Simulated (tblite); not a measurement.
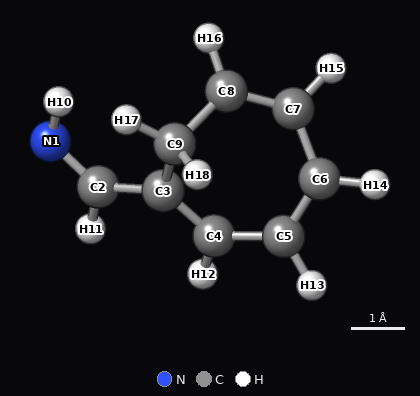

The starting structure (ball-and-stick view, seen at a tilt; atoms are numbered from 1 in the order of the input). Bond lengths as drawn: C–C 1.34 to 1.50 Å, C–H 1.08 to 1.09 Å, C–N 1.26 Å and H–N 1.02 Å.

Molecular dynamics of C₈H₉N (part 1 of 2)

- system: C₈H₉N
- method: GFN2-xTB Langevin dynamics, gas phase (tblite 0.8.0)

The input
```
{"job": {"kind": "md", "xc": "GFN2-xTB", "basis": "xTB", "temperature": 300, "steps": 2000, "every": 50}, "charge": 0, "multiplicity": 1}
N      3.042383    -0.546800    -0.694779
C      2.176196     0.370736    -0.732186
C      0.874252     0.439486    -0.084433
C     -0.020172     1.389080    -0.450761
C     -1.392729     1.423010    -0.062922
C     -2.164549     0.329615     0.153753
C     -1.719966    -1.027047     0.029859
C     -0.483095    -1.451092     0.322846
C      0.499242    -0.544821     0.987117
H      2.790006    -1.354050    -0.124221
H      2.428795     1.228121    -1.353145
H      0.303454     2.174242    -1.123252
H     -1.875403     2.392064    -0.094231
H     -3.228637     0.475488     0.289220
H     -2.449799    -1.733507    -0.344208
H     -0.176388    -2.461266     0.091421
H      1.366338    -1.085621     1.365008
H      0.021313    -0.011321     1.813258
```

The first line tells a small driver script what to run in tblite; the rest is the geometry in Å.

Machine: 1 CPU thread, shared host.

Run as:
```bash
OMP_NUM_THREADS=1 python <driver script> task.json out
```

Output
```
t/fs     T/K      E/eV
    0.0   254.5   -668.01891
   25.0   143.6   -667.59466
   50.0   223.5   -667.68562
   75.0   182.9   -667.58805
  100.0   217.6   -667.60148
  125.0   278.0   -667.70480
  150.0   205.0   -667.54852
  175.0   243.4   -667.55384
  200.0   246.3   -667.45399
  225.0   236.7   -667.45967
  250.0   257.1   -667.29796
  275.0   199.7   -667.30646
  300.0   348.5   -667.55468
  325.0   255.4   -667.28307
  350.0   356.2   -667.40342
  375.0   347.0   -667.41338
  400.0   299.0   -667.25353
  425.0   320.0   -667.36761
  450.0   313.7   -667.43099
  475.0   319.6   -667.39845
  500.0   326.4   -667.39965
  525.0   343.6   -667.31710
  550.0   286.1   -667.37147
  575.0   273.6   -667.45572
  600.0   361.3   -667.52423
  625.0   246.5   -667.22565
  650.0   326.6   -667.35345
  675.0   271.8   -667.35958
  700.0   261.5   -667.36798
  725.0   295.1   -667.51235
  750.0   263.5   -667.49400
  775.0   251.3   -667.31715
  800.0   277.0   -667.39966
  825.0   252.2   -667.35266
  850.0   279.9   -667.51512
  875.0   306.0   -667.48634
  900.0   239.0   -667.40252
  925.0   296.2   -667.51305
  950.0   280.1   -667.50548
  975.0   264.1   -667.29787
 1000.0   284.5   -667.24542
```

Trajectory as extended XYZ (Å, eV, eV/Å), 26 of the 41 frames kept, from step=0 to step=40
```
18
Properties=species:S:1:pos:R:3:forces:R:3 step=0 time_fs=0.0 energy=-668.01891 temperature=254.5
N     3.0424   -0.5468   -0.6948    0.0006  -0.0077  -0.0011
C     2.1762    0.3707   -0.7322    0.0045   0.0015   0.0061
C     0.8743    0.4395   -0.0844   -0.0065  -0.0008  -0.0040
C    -0.0202    1.3891   -0.4508    0.0001   0.0038   0.0000
C    -1.3927    1.4230   -0.0629    0.0012  -0.0036  -0.0046
C    -2.1645    0.3296    0.1538   -0.0040   0.0019   0.0040
C    -1.7200   -1.0270    0.0299   -0.0028   0.0055  -0.0024
C    -0.4831   -1.4511    0.3228   -0.0085   0.0014   0.0040
C     0.4992   -0.5448    0.9871   -0.0009   0.0010  -0.0027
H     2.7900   -1.3540   -0.1242    0.0013   0.0030  -0.0004
H     2.4288    1.2281   -1.3531    0.0019  -0.0010  -0.0002
H     0.3035    2.1742   -1.1233    0.0002   0.0001  -0.0017
H    -1.8754    2.3921   -0.0942    0.0008  -0.0079   0.0005
H    -3.2286    0.4755    0.2892   -0.0056  -0.0014   0.0022
H    -2.4498   -1.7335   -0.3442    0.0064   0.0012  -0.0015
H    -0.1764   -2.4613    0.0914    0.0038   0.0056  -0.0023
H     1.3663   -1.0856    1.3650    0.0062  -0.0028  -0.0019
H     0.0213   -0.0113    1.8133    0.0013   0.0005   0.0061
18
Properties=species:S:1:pos:R:3:forces:R:3 step=2 time_fs=50.0 energy=-667.68562 temperature=223.5
N     3.0121   -0.6375   -0.3423   -0.2445   0.0564  -0.2163
C     2.1371    0.2268   -0.6806    1.1916  -0.1228   0.2967
C     0.8358    0.4420   -0.1164   -0.6280  -0.4801   0.5782
C    -0.0851    1.3609   -0.5162    1.1148   1.0630  -1.3990
C    -1.4501    1.4059   -0.2218   -0.8455  -1.7597   0.1818
C    -2.2225    0.2707   -0.0177    0.8878   0.2100  -0.0510
C    -1.6987   -1.0563   -0.0945    0.1020   0.2000   0.7057
C    -0.4458   -1.4218    0.2813    0.0919  -0.6696  -0.3231
C     0.4205   -0.4453    1.0174   -0.2778  -0.2298   0.8578
H     2.7796   -1.3388    0.3802   -0.1691   0.5403  -0.4293
H     2.5040    0.9424   -1.4250   -0.2852  -0.1614   0.0442
H     0.2731    2.1266   -1.2504   -0.3002  -0.5542   0.6245
H    -2.0294    2.2595   -0.4471   -0.0983   1.0575  -0.0036
H    -3.2989    0.3869    0.0132    0.0999  -0.0413  -0.0462
H    -2.4225   -1.7961   -0.3839    0.0557  -0.2897  -0.3187
H    -0.0270   -2.4462    0.0132   -0.6101   1.4364   0.4634
H     1.2515   -0.9567    1.5524   -0.4697   0.4525  -0.3895
H    -0.1657    0.1706    1.7566    0.3848  -0.7073  -0.5756
18
Properties=species:S:1:pos:R:3:forces:R:3 step=3 time_fs=75.0 energy=-667.58805 temperature=182.9
N     2.9969   -0.6201   -0.1734    0.9273   0.1214  -0.5064
C     2.1660    0.2578   -0.5014   -0.9575  -0.2928  -0.1763
C     0.7556    0.3681   -0.0995    0.8909  -0.1951   0.5928
C    -0.0845    1.2716   -0.6831    0.2919  -0.6305   1.2673
C    -1.4384    1.3847   -0.3490   -0.8052  -1.2332   0.3649
C    -2.2176    0.2737   -0.0280    1.8888   1.5251  -0.7049
C    -1.6777   -1.0205   -0.1678   -0.1606  -0.2526   0.5653
C    -0.4634   -1.3927    0.2847    0.0289   0.2397  -0.1479
C     0.3844   -0.4675    1.1077   -0.5931   0.3105  -1.1981
H     2.6722   -1.3663    0.4050   -0.2791  -0.5166   0.5776
H     2.5255    0.9651   -1.2166    0.1554   0.6384  -0.2944
H     0.3805    1.9135   -1.3650    0.2318   0.9857  -0.9664
H    -1.9693    2.3023   -0.4909    0.0371   0.4311  -0.1306
H    -3.2378    0.4918    0.0155   -1.4200  -0.2757   0.1187
H    -2.2796   -1.7270   -0.7083   -0.2095  -0.3108   0.0382
H    -0.0809   -2.3187   -0.0945    0.4059  -0.3393   0.2436
H     1.2555   -0.8795    1.5986   -0.0825  -0.2722   0.0410
H    -0.1936    0.1269    1.7954   -0.3506   0.0670   0.3159
18
Properties=species:S:1:pos:R:3:forces:R:3 step=5 time_fs=125.0 energy=-667.70480 temperature=278.0
N     3.0871   -0.7624   -0.0149   -1.2314   1.3360  -0.0998
C     2.2373    0.1513   -0.3178    0.4263  -0.2264   0.2626
C     0.8265    0.3557    0.0763    0.0957   0.6058  -0.7290
C     0.0712    1.2867   -0.6019    0.5877  -0.8301   0.2067
C    -1.3553    1.3153   -0.5771   -0.1124   0.2324  -0.4064
C    -2.1567    0.2287   -0.3733   -0.5029  -0.5592  -0.3947
C    -1.7406   -1.1756   -0.2005    1.0554   1.6193   0.3680
C    -0.5856   -1.4922    0.4406   -0.4932  -0.9666  -0.7500
C     0.1936   -0.4616    1.1521    1.2810  -0.1561   1.0356
H     2.7257   -1.4004    0.6863   -0.0224  -0.4415   0.0173
H     2.6153    0.9350   -0.9849   -0.0928  -0.3215  -0.0058
H     0.6192    1.9396   -1.2843   -0.4286  -0.0206   0.1560
H    -1.8322    2.2368   -0.9764    0.3389  -0.6603   0.4961
H    -3.2345    0.3925   -0.6051    0.8217  -0.2966   0.3130
H    -2.3369   -1.8836   -0.7350   -0.1700  -0.3478   0.0844
H    -0.1200   -2.5140    0.4212   -0.8045   0.9670  -0.1043
H     1.0348   -0.9143    1.7342   -0.6872   0.0977  -0.1242
H    -0.3953    0.1468    1.8501   -0.0615  -0.0315  -0.3254
18
Properties=species:S:1:pos:R:3:forces:R:3 step=6 time_fs=150.0 energy=-667.54852 temperature=205.0
N     3.0538   -0.7640    0.0953   -0.3158  -0.3444   0.1162
C     2.2411    0.1458   -0.2368    0.1429   0.4656   0.2600
C     0.8195    0.2257    0.1059    0.4132   0.7321  -0.0521
C     0.0782    1.1638   -0.5442    0.0923  -0.9273   0.1955
C    -1.3453    1.2256   -0.6580    2.0104   2.0507   0.3090
C    -2.1573    0.2036   -0.5867   -0.8690  -2.3451   0.5147
C    -1.6779   -1.1315   -0.2863    0.0675   0.4042   1.2176
C    -0.6718   -1.4974    0.5476    0.0775  -1.3632  -0.3523
C     0.2219   -0.5430    1.2557   -0.0732   0.6838  -0.1139
H     2.6085   -1.5362    0.6340    0.3654   0.5320  -0.3877
H     2.6444    1.0284   -0.8062   -0.2831  -0.9951   0.4249
H     0.6410    1.8503   -1.1341    0.0983   0.4385  -0.5104
H    -1.6709    2.2117   -0.8827   -0.5966   0.5994  -0.3881
H    -3.2120    0.3066   -0.8281    0.1964  -0.0691   0.0289
H    -2.3574   -1.8801   -0.5908   -0.3203  -0.9054  -0.5104
H    -0.4099   -2.6019    0.6695   -0.4981   1.4705  -0.2863
H     0.9686   -0.9388    1.9595   -0.2335  -0.3164  -0.5449
H    -0.3500    0.1966    1.8249   -0.2743  -0.1106   0.0792
18
Properties=species:S:1:pos:R:3:forces:R:3 step=8 time_fs=200.0 energy=-667.45399 temperature=246.3
N     3.0240   -0.8673    0.2780   -0.7221  -0.6359  -0.1856
C     2.2723    0.0977   -0.0323   -1.3206   0.2509   0.0943
C     0.8027    0.1951    0.1682    1.1227  -0.4581  -0.4180
C     0.1034    1.1112   -0.5239    0.6121   1.7974  -1.8025
C    -1.2886    1.1757   -0.8493   -0.5101  -0.6315   1.0807
C    -2.1367    0.1027   -0.6618   -0.3066   0.9927  -0.7367
C    -1.7923   -1.2707   -0.3791   -0.5581  -0.0878   0.2307
C    -0.7828   -1.6882    0.3956   -0.1542   1.3759  -0.3374
C     0.0683   -0.6899    1.1091    0.9547  -1.2080   0.6413
H     2.4621   -1.6877    0.6227    0.7672   0.8348   0.0175
H     2.6205    0.9755   -0.5780    0.5994  -0.2365   0.3262
H     0.6950    1.9472   -1.0394   -0.5855  -1.2487   0.5670
H    -1.6508    2.1579   -1.2215    0.0982  -0.9834   0.3087
H    -3.2063    0.2603   -0.9303    0.8540  -0.1422   0.0915
H    -2.5318   -1.9955   -0.7402    0.4521   0.1912  -0.0359
H    -0.5056   -2.6887    0.5740   -0.0976  -0.9956  -0.1952
H     0.6909   -1.2566    1.8433    0.0892   0.5603  -0.6110
H    -0.4891    0.0030    1.6703   -1.2949   0.6246   0.9645
18
Properties=species:S:1:pos:R:3:forces:R:3 step=10 time_fs=250.0 energy=-667.29796 temperature=257.1
N     3.0570   -0.8678    0.3375   -1.7068   1.0884   0.7055
C     2.2723    0.1614    0.2197    0.1462  -1.9181   0.3844
C     0.7807    0.1305    0.2368   -0.2174   0.4333  -0.5076
C     0.0419    0.9270   -0.5970    2.9685  -0.2464   1.0881
C    -1.3014    1.1003   -0.8224   -1.2025  -0.6801   0.1790
C    -2.1727    0.0858   -0.7292   -0.8796   0.0578   0.2427
C    -1.8148   -1.2739   -0.5058   -0.4046  -0.1449  -0.1144
C    -0.7763   -1.7065    0.1962    0.3294  -1.3336   0.6034
C     0.0256   -0.8241    1.0808   -1.2728   0.0982   1.6495
H     2.5847   -1.7804    0.6248    0.4241   1.3740  -0.8455
H     2.7197    1.1662    0.1399   -0.0617  -0.7112  -0.3854
H     0.6271    1.6168   -1.1221    1.0429   1.1172  -0.8509
H    -1.5868    2.0489   -1.2007   -0.4107   0.6405  -0.1429
H    -3.2236    0.2772   -0.8778   -0.1637  -0.0238  -0.3137
H    -2.5004   -1.9704   -0.9538   -0.0072  -0.3560  -0.1610
H    -0.5670   -2.7876    0.3422   -0.2127   0.7297  -0.5603
H     0.6220   -1.4365    1.7375    0.6736  -0.1281   0.0950
H    -0.7183   -0.3286    1.8140    0.9550   0.0030  -1.0659
18
Properties=species:S:1:pos:R:3:forces:R:3 step=11 time_fs=275.0 energy=-667.30646 temperature=199.7
N     3.1028   -0.8176    0.4507    1.9422   0.1015   0.0999
C     2.2746    0.0541    0.1876   -1.4294   2.5530   0.1060
C     0.7873    0.0828    0.2421    1.2986  -0.0781  -0.6386
C     0.1753    0.9946   -0.5728    2.7520  -0.3667   1.1040
C    -1.1799    1.0608   -0.7395   -2.2682  -1.2265   0.0988
C    -2.0872    0.0321   -0.6818    0.6168   1.1250   0.2329
C    -1.7892   -1.3537   -0.5029    0.2049   0.3703  -0.7892
C    -0.7680   -1.7933    0.2240    0.7633   1.2826   0.0543
C     0.0993   -0.9165    1.1086   -2.0201   0.4131  -0.5369
H     2.8219   -1.7014    0.7807   -0.7448  -1.3129   0.1915
H     2.6908    1.0920   -0.0156   -0.2501  -1.1713  -0.2175
H     0.8299    1.7784   -1.0139   -0.6095  -0.6546   0.1725
H    -1.5463    2.0146   -0.9629   -0.6990   1.2156  -0.5408
H    -3.0904    0.3262   -0.8906   -0.6430  -0.1394  -0.1932
H    -2.3133   -2.0118   -1.1980   -0.0604  -0.0552   0.5526
H    -0.4569   -2.7625    0.1298    0.5909  -2.3904  -0.1467
H     0.7118   -1.4189    1.8204    0.8067  -0.6518  -0.0553
H    -0.6584   -0.4438    1.7124   -0.2511   0.9861   0.5056
18
Properties=species:S:1:pos:R:3:forces:R:3 step=13 time_fs=325.0 energy=-667.28307 temperature=255.4
N     3.1954   -1.0264    0.6673   -1.0801   2.4065  -1.8895
C     2.4309   -0.0966    0.1455    0.5175  -3.1170   2.2131
C     0.9822    0.0520    0.2274    0.0162  -0.5262   0.1575
C     0.3422    0.9892   -0.4859   -2.4039  -0.5829   0.3004
C    -1.1283    0.9729   -0.6489    0.6312   2.2163  -0.5898
C    -1.9800   -0.0654   -0.6782    0.1541  -1.1792  -0.7504
C    -1.6395   -1.4704   -0.5549    0.7962   0.1458   1.4145
C    -0.6509   -1.8442    0.2934   -0.2017  -1.2300  -1.4469
C     0.1625   -0.8681    1.0730    0.3741  -1.4225   1.5462
H     2.7122   -1.8011    1.0566   -0.5840  -0.6777   0.7725
H     2.9758    0.5879   -0.4049    0.7489   1.5609  -0.8703
H     0.8987    1.7773   -0.8961    0.3564   0.8391  -0.8176
H    -1.5916    1.9825   -0.9656    0.8552  -1.4449   0.5894
H    -2.9718    0.0667   -1.0692   -0.3423   0.4259   0.1290
H    -2.2487   -2.2565   -0.9974    0.0687   0.5196  -0.1176
H    -0.3673   -2.9495    0.2954   -0.2739   1.5501   0.2402
H     0.8500   -1.4856    1.6654    0.2606  -0.0019   0.0369
H    -0.4549   -0.4216    1.8853    0.1068   0.5181  -0.9177
18
Properties=species:S:1:pos:R:3:forces:R:3 step=14 time_fs=350.0 energy=-667.40342 temperature=356.2
N     3.1226   -1.1402    0.6826    0.4713  -0.4810   0.7653
C     2.4858   -0.1679    0.1936   -0.3995  -0.9291  -0.1083
C     1.0269   -0.0446    0.2314    1.0462   0.1210   0.4225
C     0.4186    0.8526   -0.5361   -0.8164   0.5202  -0.2942
C    -1.0110    0.9534   -0.6571    1.0192  -0.1639  -0.0024
C    -1.8172   -0.0865   -0.7650   -0.6587  -1.2582   1.3571
C    -1.4717   -1.4573   -0.4530   -0.4668   0.9318  -1.0849
C    -0.5699   -1.9069    0.3820    1.4240   3.6587   1.0518
C     0.2626   -0.8815    1.1951   -2.4748   0.1007  -0.7721
H     2.6059   -1.8270    1.2854    0.3260   0.8018  -0.8517
H     3.0682    0.5194   -0.4233   -0.2461  -0.0381   0.1893
H     0.9512    1.5780   -1.1148    0.4776   0.1521  -0.1935
H    -1.4110    1.9026   -0.8166   -0.4357   1.4674  -0.3968
H    -2.8736    0.0589   -0.8482   -0.4532   0.1839  -0.4904
H    -2.0240   -2.1705   -0.9914   -0.8096  -0.8553  -0.6168
H    -0.4236   -2.8948    0.4435    0.7930  -3.2434   0.5409
H     0.8760   -1.2902    1.9520    0.4910  -0.6298   0.6563
H    -0.5222   -0.2299    1.6733    0.7126  -0.3388  -0.1721
18
Properties=species:S:1:pos:R:3:forces:R:3 step=16 time_fs=400.0 energy=-667.25353 temperature=299.0
N     3.2226   -1.3766    0.7613   -0.4546   0.7405  -0.0332
C     2.4808   -0.5532    0.1406    0.6699   0.4769  -0.2221
C     1.1083   -0.0610    0.3233    0.0867  -0.4850  -0.7473
C     0.5329    0.6981   -0.6642   -0.8956   0.0752   1.2766
C    -0.8996    0.9176   -0.7067    0.4400   0.8139  -0.5927
C    -1.8341   -0.0789   -0.6357    0.5195  -0.5447   0.1927
C    -1.4005   -1.4504   -0.3694   -0.5523   0.0324   0.2908
C    -0.3500   -1.7390    0.4392    0.1328  -1.3038   0.1355
C     0.1691   -0.6656    1.3369    1.9700  -1.4819  -0.1432
H     2.8869   -1.7191    1.6629   -0.2957  -0.1534  -0.2174
H     2.9697   -0.0799   -0.7427   -0.3017  -0.4912   0.4120
H     1.0770    1.2989   -1.3672    0.4281  -0.0933  -0.0485
H    -1.1136    1.9864   -0.9973   -0.3916  -1.3539   0.1004
H    -2.8790    0.1380   -0.9008    0.5991  -0.2727   0.2142
H    -1.9976   -2.3181   -0.6831    0.2599   0.6888  -0.4677
H     0.1551   -2.7956    0.5181   -1.2585   1.9964  -0.2165
H     0.7264   -1.1852    2.1741   -0.6870   1.0946  -0.5242
H    -0.6018    0.0308    1.5844   -0.2689   0.2613   0.5905
18
Properties=species:S:1:pos:R:3:forces:R:3 step=18 time_fs=450.0 energy=-667.43099 temperature=313.7
N     3.1455   -1.4344    0.9128   -0.3480  -0.1806  -0.4380
C     2.4276   -0.7306    0.1445   -0.2777  -0.1616  -0.3795
C     1.0529   -0.2244    0.2962    1.1878   0.3431  -0.1200
C     0.5424    0.7150   -0.5658    0.6279   0.3816  -0.4010
C    -0.8347    0.9238   -0.7888   -0.1012  -1.3713   0.6711
C    -1.7193   -0.1285   -0.5904   -0.2688   1.8504  -0.8563
C    -1.4613   -1.4246   -0.1661    0.6394  -0.3721   0.9101
C    -0.5140   -1.7414    0.7494   -0.5992   2.1412  -1.2557
C     0.2957   -0.7027    1.4619   -2.2029  -0.2270  -1.2823
H     2.6850   -1.7629    1.7559    0.0958   0.2787   0.3749
H     2.8319   -0.5905   -0.8560    0.2957   0.4741   0.1247
H     1.2553    1.3304   -1.1669   -0.5850  -0.7518   0.3709
H    -1.1679    1.8105   -1.2879   -0.0913   0.2031  -0.0627
H    -2.7228    0.0034   -0.9620   -0.2192   0.2549  -0.2125
H    -2.1058   -2.1913   -0.5547   -0.0842  -0.2370  -0.0104
H    -0.3667   -2.7161    0.9447    0.7438  -3.1330   0.6741
H     0.8443   -1.1768    2.2087    0.9715  -0.2644   1.3182
H    -0.4531   -0.0050    1.7965    0.2156   0.7717   0.5743
18
Properties=species:S:1:pos:R:3:forces:R:3 step=19 time_fs=475.0 energy=-667.39845 temperature=319.6
N     3.0983   -1.4803    0.9293    0.4282  -0.9996   1.6076
C     2.4685   -0.7178    0.1802   -1.3651   1.2893  -0.2952
C     1.0853   -0.1599    0.3882    1.2097   0.0467  -1.9191
C     0.5776    0.6168   -0.6084   -0.2159  -0.0592   0.0817
C    -0.8344    0.8568   -0.7653   -0.3444  -1.5130  -0.1172
C    -1.8059   -0.1231   -0.6622    1.2972   2.4700   0.6708
C    -1.6028   -1.3423   -0.0368   -1.7950  -1.8003  -1.1951
C    -0.6940   -1.7000    0.8475    2.1447  -1.0988   0.5181
C     0.2300   -0.6339    1.4705   -0.8173  -2.0082   0.5071
H     2.6339   -1.7207    1.8419    0.3834   0.1712  -1.0062
H     2.9784   -0.4115   -0.7461   -0.3208  -0.1232   0.3433
H     1.2406    1.0229   -1.3992   -0.4931  -0.1835   0.6912
H    -1.1352    1.7336   -1.2557   -0.1328   1.0872  -0.7400
H    -2.7895    0.0425   -1.0339   -0.4163   0.4167  -0.3146
H    -2.3613   -2.0671   -0.4264    0.8745   0.0066   0.5565
H    -0.4807   -2.7973    0.9482   -0.1989   1.2083   0.4460
H     0.8077   -1.0488    2.3000   -0.0016  -0.1136  -0.0425
H    -0.4648    0.0605    1.8752   -0.2365   1.2036   0.2078
```

Cost: the tblite run behind this (18 atoms in its input) took 45 s of wall time on one thread of Intel Xeon at 2.5 GHz, with a peak memory of 0.18 GiB. The machine was shared, so the time is rough.
